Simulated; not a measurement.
## Run report: Si, single-point calculation

Si (slab, 2 atoms in the cell), computed with DFT, r2SCAN, PAW with the program's default frozen-core files, scalar-relativistic, no spin polarisation.

It belongs to a series of runs on one base structure; here: PAW files. Figures and captions count atoms from 1; the log counts them from 0 in places.

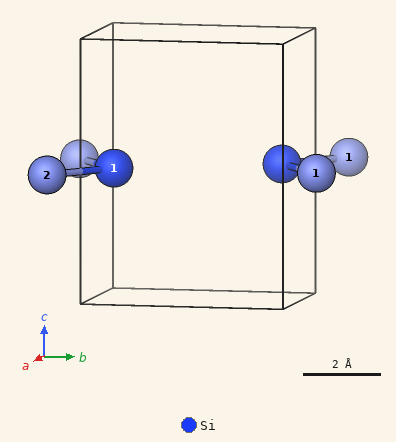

The structure (ball-and-stick view of the cell of the calculation, with the vacuum cut short, seen slightly off an axis; neighbours outside the cell are drawn fainter; atoms are numbered from 1 in the order of the input).

**Input**
```yaml
crystal:
  lattice:
    - [3.8498243943, 0.0, 0.0]
    - [0.0, 5.4444738712, 0.0]
    - [0.0, 0.0, 16.0]
  atoms:
    - { symbol: Si, position: [0.75, 0.125, 0.5] }
    - { symbol: Si, position: [0.25, 0.875, 0.5] }
kpoints:
  mp_grid: { grid: [8, 6, 1] }
scf:
  occupations: { method: fermi_dirac, width: 0.02 }
hamiltonian:
  xc: r2scan
  pseudopotentials: { kind: paw }
output:
  forces: true
  stress: true
  eigenvalues: true
  populations: true
efield:
  axis: 3
  amplitude: 0
  dipole_correction: true
```

Machine: 1 thread of Intel Xeon @ 2.90GHz (Ice Lake), 64 GiB of memory available, shared host.

Launched with:
```bash
dft run input.yaml --threads 1 --pin off --max-ram 3584MiB --backend cpu --events-out ev --progress --plain --runs-dir out
```

**What the program printed**
```
Engine: dft, x86_64-unknown-linux-gnu
Pseudopotentials: kind: paw
Pseudopotential: Si, paw, valence charge 4, recommended cutoff 500 eV (meta_gga), Si.paw
Functional definition: r2SCAN
  parameter k0 = 0.174
  parameter k1 = 0.065
  parameter a1 = 4.9479
  exchange = r2scan_x(k0 = k0, k1 = k1, a1 = a1)
  correlation = r2scan_c
Crystal: 2 atoms, lattice volume = 335.364 Å³
Basis set: ecut = 500 eV, 8415 PW (Γ), exchange–correlation on 120×160×480 points (64 copies of the dense FFT grid, shifted against one another)
Bands: 8, of which v1, the nominal top of the filled ones, is band 4 counted from 1 (3 counted from 0)
Symmetry: 4 space group operations
k-points: 20 of 48
Non-local potential: Si, projectors of the file, l = 0: 2, l = 1: 2, l = 2: 2
PAW form: soft (Blöchl's): semilocal exchange-correlation on the pseudo side does not see the compensation charge
PAW frozen core: Si, regenerated for the run's functional (the file was generated under x = pbe(κ = 0.804, μ = 0.2195149727645171), c = pbe(β = 0.06672455060314922))
PAW one-centre angular grid: Si, 302 points (default); XC on 160 Gauss nodes
Initial density: superposition of atomic densities (neutral atoms: chi_scale 0, normalization atom), corrected by the library's trained network
Initial wavefunctions: pseudopotential atomic-orbital guess
Functional: x = r2scan, c = r2scan; τ floored in thin density (d = 2e-4 eV/Å³)
SCF iter   1: F=—  HF=-1274.436255 eV  |F-HF|=—  |Δ(HF+E_count)|=         —  Δρ=2.01e-3  dr2=2.76e-2  dr2_τ=5.08e-3  ethr=1.77e-3  p=0.000 e·Å  D=7.43e-15 V/Å  ΔV_dip=-0.00 eV  dr2_dipole=1.20e-9  V_vac-E_F(+/−)=5.03/5.03 eV  ⟨swp⟩=7.7  Hψ=1723  notcnv=0
efield: sawtooth ramp at fractional position 0.9500 (placed from the atoms, in the widest stretch of the axis that holds none; the zero of the levels goes with the place), width 0.1000; the density the first Hamiltonian is built on has a dipole p = 0.000 e·Å; the dipole correction subtracts the counter field D = 7.43e-15 V/Å, which shifts the + side's vacuum level by -0.00 eV against the − side's; the planar-averaged density in the ramp window peaks in size at 7.3e-6 e/Å³
preconditioner: auto → LDOS  [metal: Δε(μ)=0.020 eV  Ē_g=7.268 eV  σ=0.020 eV  W_gap=0.24  n_scr=16 (ndim 8)  ℏωp=5.7 eV  f_vac=0.682  D(μ)=4.82/eV (n_scr^D=18)  β→1.0]
SCF iter   2: F=—  HF=-1274.445121 eV  |F-HF|=—  |Δ(HF+E_count)|=   8.87e-3  Δρ=1.22e-3  dr2=5.82e-3  dr2_τ=3.87e-5  ethr=3.45e-4  p=0.000 e·Å  D=7.67e-6 V/Å  ΔV_dip=-0.00 eV  dr2_dipole=3.09e-9  V_vac-E_F(+/−)=5.10/5.10 eV  ⟨swp⟩=3.4  Hψ=489  notcnv=0
SCF iter   3: F=—  HF=-1274.447028 eV  |F-HF|=—  |Δ(HF+E_count)|=   1.91e-3  Δρ=2.65e-4  dr2=6.01e-4  dr2_τ=2.29e-6  ethr=7.27e-5  p=0.000 e·Å  D=4.90e-7 V/Å  ΔV_dip=-0.00 eV  dr2_dipole=1.72e-10  V_vac-E_F(+/−)=5.11/5.11 eV  ⟨swp⟩=3.0  Hψ=307  notcnv=0
SCF iter   4: F=—  HF=-1274.447352 eV  |F-HF|=—  |Δ(HF+E_count)|=   3.24e-4  Δρ=9.10e-5  dr2=7.20e-5  dr2_τ=2.70e-7  ethr=7.52e-6  p=0.000 e·Å  D=1.04e-6 V/Å  ΔV_dip=-0.00 eV  dr2_dipole=5.64e-11  V_vac-E_F(+/−)=5.12/5.12 eV  ⟨swp⟩=2.7  Hψ=311  notcnv=0
SCF iter   5: F=—  HF=-1274.447397 eV  |F-HF|=—  |Δ(HF+E_count)|=   4.56e-5  Δρ=2.61e-5  dr2=7.52e-6  dr2_τ=2.59e-8  ethr=9.00e-7  p=-0.000 e·Å  D=-1.60e-7 V/Å  ΔV_dip=0.00 eV  dr2_dipole=1.61e-11  V_vac-E_F(+/−)=5.14/5.14 eV  ⟨swp⟩=2.3  Hψ=286  notcnv=0
SCF iter   6: F=—  HF=-1274.447403 eV  |F-HF|=—  |Δ(HF+E_count)|=   5.80e-6  Δρ=6.79e-6  dr2=4.51e-7  dr2_τ=1.37e-9  ethr=9.41e-8  p=0.000 e·Å  D=2.72e-7 V/Å  ΔV_dip=-0.00 eV  dr2_dipole=1.28e-11  V_vac-E_F(+/−)=5.14/5.14 eV  ⟨swp⟩=2.0  Hψ=272  notcnv=0
SCF iter   7: F=-1274.447404 eV  HF=-1274.447404 eV  |F-HF|=2.17e-8  |Δ(HF+E_count)|=   4.01e-7  Δρ=1.51e-6  dr2=1.73e-8  dr2_τ=9.51e-11  ethr=1.25e-9  p=-0.000 e·Å  D=-3.73e-7 V/Å  ΔV_dip=0.00 eV  dr2_dipole=2.13e-11  V_vac-E_F(+/−)=5.14/5.14 eV  ⟨swp⟩=8.0  Hψ=989  notcnv=0
SCF 1 converged in 7 iterations: F = -1274.447404 eV  dr2 = 1.73e-8
  greatest PAW one-centre occupation: 0.708 electrons in one spin orbital (limit 2), on the Si atom at site 1 (counted from 0), in its partial waves of l = 0
SCF converged after 7 iterations
Free energy (F): -1274.447404 eV
Harris-Foulkes:  -1274.447404 eV  (|F-HF|=2.17e-8)
Internal energy: -1274.441939 eV  (E = F + TS)
E sigma→0 (E₀):  -1274.444671 eV
Entropy (-TS):   -0.005465 eV (-2.732 meV/atom)
Fermi energy:    -3.757106 eV
Dipole field:    D = 0.000004 V/Å  (p = 0.000008 e·Å, saw-weighted, corrected)
Work function:   Φ+ = 5.1421 eV   Φ− = 5.1421 eV
Levels:          The Fermi level and band energies are counted from a zero that moves with the ramp; work functions are not
--- Per-component energies (eV) ---
  E_band       = -61.866435
  E_kinetic    = 71.375044
  E_local      = -659.707048  (includes V_loc(G=0)·N_el)
  E_nonlocal   = 50.113825
  E_hartree    = 283.986636
  E_xc         = -97.461971
  E_vxc        = -92.419710  (∫ρ·V_xc dr)
  E_paw        = -1037.642878  (= ΣΔE_a)
  E_vpaw       = -3.554614  (= ΣTr[D̂ρ^β])
  E_aug_tail   = 0.000011  (compensation charges beyond the density's cutoff)
  E_vtau       = 4.350674  (kinetic-family band-sum trace: ∫τ·v_τ [+ j·A + Jᵃ·Aᵃ] dr)
  E_efield     = 0.000000  (sawtooth field / dipole correction)
  E_vefield    = 0.000000  (∫n·V_field dr)
  E_ewald      = 115.047308
  E_core_change = -0.152866  (= ΣΔE_core)
  E_smearing   = -0.005465  (= −TS)
  E_closure    = -0.000000  (closes the sum)
  Σ components = -1274.447404   (vs F -1274.447404, Δ=0.00e0)
--- Forces (eV/Å), atoms counted from 1 ---
  atom   1  Si     0.00000000    -1.64643486    -0.00000055
  atom   2  Si     0.00000000     1.64643486    -0.00000055
  max |Σ_I F_I| component: 1.09e-6 eV/Å
--- Stress (GPa, compression-positive) ---
       -1.394518       0.000000       0.000000
        0.000000      -1.408811       0.000000
        0.000000       0.000000      -0.000006
  P = ⅓ Tr σ = -0.9344 GPa (-9.344 kbar)
--- Band table (eV; the first three rows and the last of 20) ---
  k-point 0: bands = ["-13.3125", "-7.0248", "-5.1539", "-4.7151", "-3.4580", "-0.6724", "-0.0319", "0.8592"]
  k-point 1: bands = ["-13.2917", "-7.2543", "-5.1162", "-4.7044", "-3.0379", "-0.6649", "-0.3217", "0.9896"]
  k-point 2: bands = ["-13.2487", "-7.6315", "-5.0358", "-4.6826", "-2.1809", "-0.7813", "-0.6949", "1.3585"]
  k-point 19: bands = ["-10.8300", "-10.8300", "-4.9341", "-4.9341", "-2.7740", "-2.7740", "2.8001", "2.8001"]
--- Löwdin populations: 2 sites ---
  site symbol       q [e]
     0     Si      3.9535
     1     Si      3.9535
  spilling = 0.011632 (of n_electrons = 8.000000)
```

**File populations.tsv**
```
# site	symbol	l	j	q
# orbitals = lowdin
# n_electrons = 8.000000
# spilling = 0.011632
0	Si	0_3S	-	1.523596
0	Si	1_3P	-	2.429875
1	Si	0_3S	-	1.523596
1	Si	1_3P	-	2.429875
```

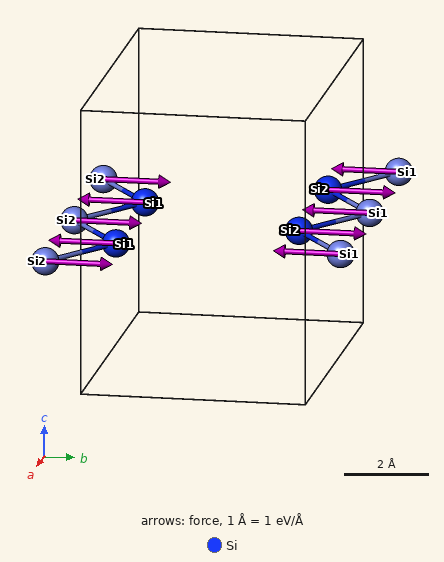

Forces on the atoms as pink arrows (ball-and-stick view of the 2 × 1 repeat of the cell, with the vacuum cut short, seen slightly off an axis; neighbours outside the cell are drawn fainter; atoms are numbered from 1 in the order of the input). The largest act on Si1, Si2 (1.65 eV/Å). The geometry is not a stationary point of this energy.

**Results in brief**

```json
{"quantity": "outcome", "value": "converged"}
{"quantity": "electrons treated", "value": "8"}
{"quantity": "free energy", "value": "−1274.4474 eV"}
{"quantity": "Fermi energy", "value": "−3.757 eV"}
{"quantity": "largest force (length of the vector)", "value": "1.646 eV/Å"}
{"quantity": "wall time", "value": "16 s"}
{"quantity": "peak memory", "value": "0.99 GiB"}
```
